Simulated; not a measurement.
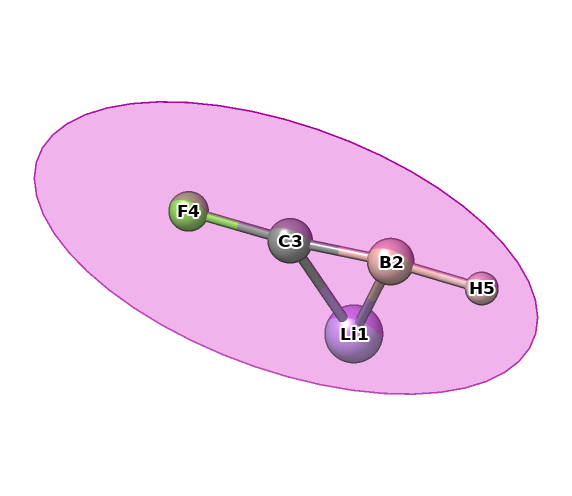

A disc through the centre of mass is drawn in. Distant atoms are faded towards the background colour. The computed structure is the end point of a PBE0-D4/def2-TZVP optimisation. No frequency run is at hand to confirm it as a minimum.

Is the plane of the disc a mirror plane of the structure?

Answer. Yes. The reflection leaves Li1, B2, C3, F4, H5 in place. The point group is Cs.

The PBE0-D4/def2-TZVP run behind this (5 atoms in its input) needed 30 s of wall time on 2 threads of Intel Xeon Platinum 8259CL. The host was shared, so the time is rough. The program was a development build.
